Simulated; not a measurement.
# Run report: WH6O5, molecular dynamics (part 1 of 3)

- system: WH6O5
- method: RKS PBE/def2-SVP

One setting was made poor on purpose. It belongs to a series of runs on one base structure; here: dynamics from the start.

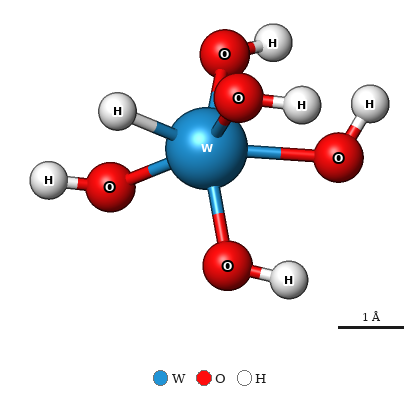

The starting structure (ball-and-stick view, seen at a tilt). Sticks mark near contacts.

**Key numbers**

```json
{"quantity": "outcome", "value": "finished"}
{"quantity": "mean temperature over the second half", "value": "375455 K"}
{"quantity": "trajectory", "value": "40 steps, 100 fs"}
{"quantity": "ensemble", "value": "nvt_langevin"}
{"quantity": "temperature in the input", "value": "200.0 K"}
{"quantity": "time step", "value": "2.5 fs"}
{"quantity": "potential energy (last step)", "value": "−12106.9597 eV"}
{"quantity": "mean-field energy (last step)", "value": "−12106.9597 eV"}
{"quantity": "largest force (length of the vector) (last step)", "value": "115.926 eV/Å"}
{"quantity": "hardware", "value": "4 threads of Arm Neoverse V1, 24 GiB of memory available, shared host"}
{"quantity": "wall time", "value": "8.2 min (CPU time 32 min)"}
{"quantity": "peak memory", "value": "0.3 GiB"}
```

**Notes**

A deliberately poor setting: time step. So short a trajectory is not equilibrated. The logged temperature at the start can lie below the typed one, since it is counted over all degrees of freedom. The temperature stays far from the 200 K of the thermostat over the second half: the run isn't equilibrated. The integration failed: the conserved energy drifts or the temperature runs away, so the later frames and the averages aren't results; the time step is too long for this system.

**Input file**
```yaml
crystal:
  periodic: [false, false, false]
  atoms:
    - { symbol: W, position_ang: [0.037848, -0.151913, 0.089844] }
    - { symbol: O, position_ang: [-0.72465, -0.456349, 1.801118] }
    - { symbol: H, position_ang: [-1.658497, -0.538572, 2.059964] }
    - { symbol: H, position_ang: [1.675878, 0.145783, 0.534808] }
    - { symbol: O, position_ang: [0.428202, 1.753826, 0.164877] }
    - { symbol: H, position_ang: [-0.416137, 2.186546, -0.103059] }
    - { symbol: O, position_ang: [-1.813226, 0.623904, -0.30878] }
    - { symbol: H, position_ang: [-2.289084, 1.031175, 0.43882] }
    - { symbol: O, position_ang: [0.846138, -1.87771, 0.105227] }
    - { symbol: H, position_ang: [1.764089, -2.137341, 0.292438] }
    - { symbol: O, position_ang: [-0.09881, -0.319079, -1.791233] }
    - { symbol: H, position_ang: [-0.88325, 0.124429, -2.178025] }
basis:
  gaussian: { orbitals: def2-SVP }
hamiltonian:
  xc: pbe
md:
  timestep: 2.5
  n_steps: 40
  ensemble: nvt_langevin
  temperature: 200.0
  initial_velocities: maxwell_boltzmann
  seed: 481911
  friction: 0.05
```

Launched with:
```bash
dft run input.yaml --threads 4 --pin off --max-ram 5120MiB --backend cpu --events-out ev --progress --plain --runs-dir out
```

**Log**
```
Engine: dft, aarch64-unknown-linux-gnu
Functional definition: PBE
  parameter kappa = 0.804
  parameter beta = 0.06672455060314922
  exchange = pbe_x(kappa = kappa, mu = beta*pi^2/3)
  correlation = pbe_c(beta = beta)
1370 factors; their error is unknown
mean field evaluation 1: about -12118.7486 eV, gradient 1.2e2 eV
mean field evaluation 2: about -11849.1182 eV, gradient 3.5e2 eV
mean field evaluation 4: about -12141.6139 eV, gradient 4.4e1 eV
mean field evaluation 8: about -12145.2300 eV, gradient 1.8e0 eV
mean field evaluation 16: about -12145.1838 eV, gradient 4.7e-3 eV
mean field -12145.18383061 eV, -446.3272734737 hartree, gradient 1.5e-5 eV, S^2 0.000000; 0 other end points of the search recorded, 0 dependent functions left out
the calculation of the forces begins
reference -12145.18390338 eV, -446.3272761477 hartree; 30, 30 occupied and 102, 102 virtual orbitals, 1370 factors
md step     0: t =     0.00 fs  T =   183.3 K  F+E_penalty+E_count = -12145.18383061 eV  E_kin = 0.284372 eV  (35 SCF iters)
these checks for a lower state are left out or cut short: starts, cluster_reference, orbital_swaps, neighbouring_geometries, increment
1370 factors; their error is unknown
mean field -12145.12321167 eV, -446.3250457689 hartree, gradient 2.0e-5 eV, S^2 0.000000; 0 other end points of the search recorded, 0 dependent functions left out
[... from here on the field's lines of each further geometry are left out, up to the last ...]
md step     1: t =     2.50 fs  T =   197.5 K  F+E_penalty+E_count = -12145.12321167 eV  E_kin = 0.306354 eV  (33 SCF iters)
md step     2: t =     5.00 fs  T =   169.6 K  F+E_penalty+E_count = -12145.02734540 eV  E_kin = 0.263114 eV  (35 SCF iters)
md step     3: t =     7.50 fs  T =   140.4 K  F+E_penalty+E_count = -12145.01973811 eV  E_kin = 0.217778 eV  (32 SCF iters)
md step     4: t =    10.00 fs  T =   128.9 K  F+E_penalty+E_count = -12144.87402935 eV  E_kin = 0.199952 eV  (33 SCF iters)
md step     5: t =    12.50 fs  T =   130.5 K  F+E_penalty+E_count = -12144.85857970 eV  E_kin = 0.202365 eV  (32 SCF iters)
md step     6: t =    15.00 fs  T =   239.1 K  F+E_penalty+E_count = -12144.98421394 eV  E_kin = 0.370872 eV  (33 SCF iters)
md step     7: t =    17.50 fs  T =   229.0 K  F+E_penalty+E_count = -12144.82145179 eV  E_kin = 0.355137 eV  (34 SCF iters)
md step     8: t =    20.00 fs  T =   212.7 K  F+E_penalty+E_count = -12144.74257300 eV  E_kin = 0.329947 eV  (42 SCF iters)
md step     9: t =    22.50 fs  T =   267.4 K  F+E_penalty+E_count = -12144.85024256 eV  E_kin = 0.414697 eV  (33 SCF iters)
md step    10: t =    25.00 fs  T =   219.2 K  F+E_penalty+E_count = -12144.69441226 eV  E_kin = 0.340051 eV  (33 SCF iters)
md step    11: t =    27.50 fs  T =   257.0 K  F+E_penalty+E_count = -12144.43410778 eV  E_kin = 0.398604 eV  (40 SCF iters)
md step    12: t =    30.00 fs  T =   361.0 K  F+E_penalty+E_count = -12144.62521145 eV  E_kin = 0.559985 eV  (34 SCF iters)
md step    13: t =    32.50 fs  T =   590.7 K  F+E_penalty+E_count = -12143.74871072 eV  E_kin = 0.916256 eV  (41 SCF iters)
md step    14: t =    35.00 fs  T =  1651.9 K  F+E_penalty+E_count = -12141.93434088 eV  E_kin = 2.562258 eV  (39 SCF iters)
md step    15: t =    37.50 fs  T =   392.1 K  F+E_penalty+E_count = -12140.18008052 eV  E_kin = 0.608152 eV  (45 SCF iters)
md step    16: t =    40.00 fs  T =   216.1 K  F+E_penalty+E_count = -12140.07004092 eV  E_kin = 0.335239 eV  (45 SCF iters)
md step    17: t =    42.50 fs  T =   422.6 K  F+E_penalty+E_count = -12140.09683164 eV  E_kin = 0.655574 eV  (45 SCF iters)
md step    18: t =    45.00 fs  T =  1339.8 K  F+E_penalty+E_count = -12140.88319856 eV  E_kin = 2.078242 eV  (37 SCF iters)
md step    19: t =    47.50 fs  T =  2063.3 K  F+E_penalty+E_count = -12143.64897242 eV  E_kin = 3.200471 eV  (38 SCF iters)
md step    20: t =    50.00 fs  T = 490642.4 K  F+E_penalty+E_count = -12102.23867330 eV  E_kin = 761.045296 eV  (67 SCF iters)
md step    21: t =    52.50 fs  T = 1609490.8 K  F+E_penalty+E_count = -12122.35204402 eV  E_kin = 2496.513374 eV  (78 SCF iters)
md step    22: t =    55.00 fs  T = 1267942.7 K  F+E_penalty+E_count = -12127.39081361 eV  E_kin = 1966.731197 eV  (82 SCF iters)
md step    23: t =    57.50 fs  T = 990123.4 K  F+E_penalty+E_count = -12128.43548925 eV  E_kin = 1535.800210 eV  (109 SCF iters)
md step    24: t =    60.00 fs  T = 767759.0 K  F+E_penalty+E_count = -12127.36539590 eV  E_kin = 1190.886346 eV  (69 SCF iters)
md step    25: t =    62.50 fs  T = 598953.0 K  F+E_penalty+E_count = -12126.26730592 eV  E_kin = 929.047951 eV  (120 SCF iters)
md step    26: t =    65.00 fs  T = 464053.8 K  F+E_penalty+E_count = -12125.96044515 eV  E_kin = 719.803158 eV  (139 SCF iters)
md step    27: t =    67.50 fs  T = 361381.5 K  F+E_penalty+E_count = -12125.53126939 eV  E_kin = 560.546138 eV  (1086 SCF iters)
md step    28: t =    70.00 fs  T = 283402.6 K  F+E_penalty+E_count = -12124.50820703 eV  E_kin = 439.591427 eV  (211 SCF iters)
md step    29: t =    72.50 fs  T = 219896.1 K  F+E_penalty+E_count = -12125.18442165 eV  E_kin = 341.085264 eV  (212 SCF iters)
md step    30: t =    75.00 fs  T = 172957.1 K  F+E_penalty+E_count = -12123.72909962 eV  E_kin = 268.277230 eV  (227 SCF iters)
md step    31: t =    77.50 fs  T = 143106.2 K  F+E_penalty+E_count = -12120.32276809 eV  E_kin = 221.974913 eV  (341 SCF iters)
md step    32: t =    80.00 fs  T = 112764.8 K  F+E_penalty+E_count = -12117.48428388 eV  E_kin = 174.911745 eV  (1089 SCF iters)
md step    33: t =    82.50 fs  T = 87323.5 K  F+E_penalty+E_count = -12116.33216616 eV  E_kin = 135.449255 eV  (1084 SCF iters)
md step    34: t =    85.00 fs  T = 68810.3 K  F+E_penalty+E_count = -12116.23467717 eV  E_kin = 106.733075 eV  (596 SCF iters)
md step    35: t =    87.50 fs  T = 54351.2 K  F+E_penalty+E_count = -12116.39103563 eV  E_kin = 84.305260 eV  (564 SCF iters)
md step    36: t =    90.00 fs  T = 42955.7 K  F+E_penalty+E_count = -12116.61648231 eV  E_kin = 66.629480 eV  (888 SCF iters)
md step    37: t =    92.50 fs  T = 33594.9 K  F+E_penalty+E_count = -12116.97914098 eV  E_kin = 52.109658 eV  (662 SCF iters)
md step    38: t =    95.00 fs  T = 26873.7 K  F+E_penalty+E_count = -12117.81792365 eV  E_kin = 41.684399 eV  (485 SCF iters)
md step    39: t =    97.50 fs  T = 22140.7 K  F+E_penalty+E_count = -12119.87446465 eV  E_kin = 34.342845 eV  (354 SCF iters)
the calculation of the forces begins
reference -12106.95946000 eV, -444.9225537633 hartree; 30, 30 occupied and 102, 102 virtual orbitals, 1370 factors
1370 factors; their error is unknown
mean field evaluation 1088: about -12106.9593 eV, gradient 4.8e-10 eV
mean field evaluation 1120: about -12106.9595 eV, gradient 4.4e-4 eV
mean field evaluation 1152: about -12096.2013 eV, gradient 2.6e1 eV
mean field evaluation 1184: about -12106.9595 eV, gradient 1.9e-4 eV
mean field evaluation 1216: about -12105.0776 eV, gradient 3.2e1 eV
mean field evaluation 1248: about -12106.9589 eV, gradient 1.0e-1 eV
mean field evaluation 1280: about -12105.3172 eV, gradient 2.0e1 eV
mean field evaluation 1312: about -12106.9595 eV, gradient 3.1e-4 eV
mean field evaluation 1344: about -12106.9595 eV, gradient 2.5e-4 eV
mean field evaluation 1376: about -12106.9595 eV, gradient 9.8e-5 eV
mean field evaluation 1408: about -12106.9595 eV, gradient 4.6e-4 eV
mean field evaluation 1440: about -12106.9595 eV, gradient 3.4e-5 eV
mean field evaluation 1472: about -12106.9593 eV, gradient 4.8e-5 eV
mean field evaluation 1504: about -12106.9593 eV, gradient 1.3e-3 eV
mean field -12106.95952719 eV, -444.9225562323 hartree, gradient 8.8e-11 eV, S^2 0.000000; 11 other end points of the search recorded, 0 dependent functions left out
the calculation of the forces begins
reference -12106.95966092 eV, -444.9225611467 hartree; 30, 30 occupied and 102, 102 virtual orbitals, 1370 factors
the trajectory goes on in another electronic state from step 40 on, where its energy jumps by -0.211 meV, which the conserved energy leaves out
md step    40: t =   100.00 fs  T = 66041.7 K  F+E_penalty+E_count = -12106.95952719 eV  E_kin = 102.438648 eV  (3132 SCF iters)
```

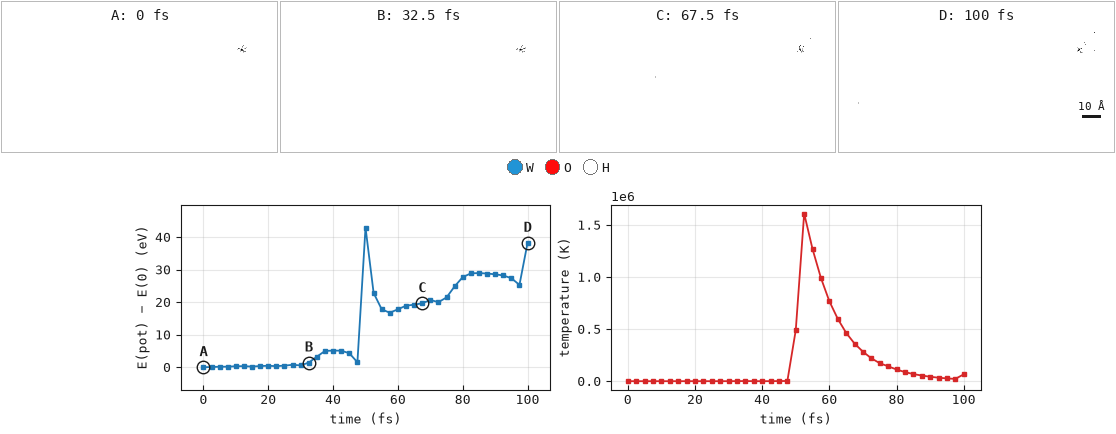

Frames of the molecular dynamics (ball-and-stick, seen at a tilt) above the curves, on which the letters mark them. The trajectory kept here has 41 frames over 100 fs. The temperature starts at 183 K, ranges from 129 to 1609491 K and averages 375455 K over the second half. The potential energy ends 38.224 eV above its first value. After an unweighted best fit of the last frame on the first, the root-mean-square displacement is 39.30 Å, and H10 has moved furthest (129.00 Å).

```
Total energy: -12106.95966092 eV, -444.9225611467 hartree
Atom 0 at    -0.050957     0.056865     0.160427 Å, force     0.248185     2.370978    -7.406095 eV/Å
Atom 1 at    -0.404446    -0.811880     1.555861 Å, force    -0.734806    -1.159439     2.386236 eV/Å
Atom 2 at    -4.675157     0.849923     1.584588 Å, force     0.017775    -0.003755    -0.011987 eV/Å
Atom 3 at     0.735574    -0.843347    -1.920662 Å, force    96.586018   -16.486892    61.952569 eV/Å
Atom 4 at     0.827312     1.777464     0.211024 Å, force     0.235461    -0.805437     0.577224 eV/Å
Atom 5 at     0.499595     2.346034    -0.523287 Å, force     0.085042    -0.083649     0.224883 eV/Å
Atom 6 at    -1.419246     0.620584    -0.705488 Å, force    -0.887732    -0.453104     1.428330 eV/Å
Atom 7 at   -10.627157     6.602268    12.437540 Å, force    -0.000042    -0.000031    -0.000012 eV/Å
Atom 8 at    -5.408097    -0.468445    -4.714844 Å, force    -0.004876     0.002060     0.000841 eV/Å
Atom 9 at   106.397188   -59.283539    72.619978 Å, force     0.000002     0.000001    -0.000003 eV/Å
Atom 10 at     0.278917    -0.769964    -2.229643 Å, force   -95.544471    16.619916   -59.151492 eV/Å
Atom 11 at    -4.434144     7.183392    -1.912541 Å, force    -0.000555    -0.000649    -0.000494 eV/Å
Dipole moment:     2.786909    -0.497815     2.555525 e Å
```

**Trajectory as extended XYZ (Å, eV, eV/Å), 38 of the 41 frames kept, from step=0 to step=40**
```
12
Properties=species:S:1:pos:R:3:forces:R:3 step=0 time_fs=0.0 energy=-12145.18383 temperature=183.3
W     0.0378   -0.1519    0.0898    0.0006  -0.0077   0.0097
O    -0.7246   -0.4563    1.8011   -0.0088   0.0048  -0.0161
H    -1.6585   -0.5386    2.0600    0.0058  -0.0021   0.0076
H     1.6759    0.1458    0.5348    0.0034  -0.0003   0.0019
O     0.4282    1.7538    0.1649   -0.0001   0.0011  -0.0041
H    -0.4161    2.1865   -0.1031   -0.0016  -0.0003   0.0019
O    -1.8132    0.6239   -0.3088   -0.0033   0.0026  -0.0002
H    -2.2891    1.0312    0.4388    0.0015   0.0003   0.0014
O     0.8461   -1.8777    0.1052    0.0101   0.0002  -0.0003
H     1.7641   -2.1373    0.2924   -0.0104   0.0026  -0.0025
O    -0.0988   -0.3191   -1.7912    0.0002   0.0008  -0.0006
H    -0.8832    0.1244   -2.1780    0.0027  -0.0019   0.0014
12
Properties=species:S:1:pos:R:3:forces:R:3 step=1 time_fs=2.5 energy=-12145.12321 temperature=197.5
W     0.0387   -0.1534    0.0920   -0.2265   0.4144  -0.5801
O    -0.7229   -0.4565    1.7951   -0.4960  -0.0533   0.1694
H    -1.6771   -0.5333    2.0045    0.3299   0.0240   0.0004
H     1.6632    0.2037    0.5048    0.1147  -0.2421   0.0792
O     0.4243    1.7596    0.1681    0.4207  -0.1949   0.1102
H    -0.3906    2.2129   -0.1176   -0.4546   0.1225  -0.0937
O    -1.8193    0.6388   -0.3180   -0.1764   0.0833   0.4003
H    -2.3367    1.0643    0.4099    0.4225  -0.2732  -0.4261
O     0.8502   -1.8840    0.1034   -1.0053   0.4449  -0.2164
H     1.7478   -2.0681    0.3550    1.1527  -0.3492   0.2839
O    -0.0922   -0.3246   -1.7976   -0.9270   0.4452  -0.1292
H    -0.9169    0.1072   -2.1774    0.8453  -0.4214   0.4021
12
Properties=species:S:1:pos:R:3:forces:R:3 step=2 time_fs=5.0 energy=-12145.02735 temperature=169.6
W     0.0396   -0.1539    0.0945   -0.3119   0.7865  -1.0956
O    -0.7221   -0.4525    1.7933   -0.1857  -0.0399   0.1089
H    -1.6806   -0.5142    1.9303   -0.1765  -0.0199   0.2096
H     1.6583    0.2495    0.4751    0.1530  -0.4118   0.1435
O     0.4232    1.7604    0.1708   -0.6669   0.6574  -0.3331
H    -0.3958    2.2623   -0.1427    0.6822  -0.7350   0.3840
O    -1.8217    0.6544   -0.3288    0.6721  -0.6692  -0.5676
H    -2.3602    1.0647    0.3541   -0.2395   0.2991   0.5684
O     0.8475   -1.8868    0.0977    1.8465   0.0085   0.7776
H     1.7920   -2.0199    0.4407   -1.5674   0.0560  -0.6347
O    -0.0867   -0.3296   -1.8041    0.4739  -0.2963   0.8112
H    -0.8978    0.0620   -2.1496   -0.6799   0.3646  -0.3723
12
Properties=species:S:1:pos:R:3:forces:R:3 step=3 time_fs=7.5 energy=-12145.01974 temperature=140.4
W     0.0401   -0.1533    0.0960   -0.3258   0.8723  -1.4449
O    -0.7239   -0.4464    1.7945   -0.5460  -0.0691   0.0913
H    -1.6966   -0.4903    1.8749    0.1034  -0.0103   0.2460
H     1.6581    0.2647    0.4474    0.1972  -0.4916   0.2010
O     0.4218    1.7608    0.1718    0.1225   0.2629  -0.0573
H    -0.3704    2.2564   -0.1461   -0.0950  -0.2797   0.1292
O    -1.8154    0.6679   -0.3409   -0.0537  -0.2570   0.1922
H    -2.4112    1.0875    0.3234    0.5058  -0.1992  -0.2150
O     0.8513   -1.8878    0.0914    0.4346   0.3238   0.3780
H     1.7394   -1.9754    0.4913   -0.0824  -0.2502  -0.1519
O    -0.0822   -0.3379   -1.8092   -0.3888   0.1101   0.6544
H    -0.9211    0.0505   -2.1493    0.1283  -0.0119  -0.0231
```
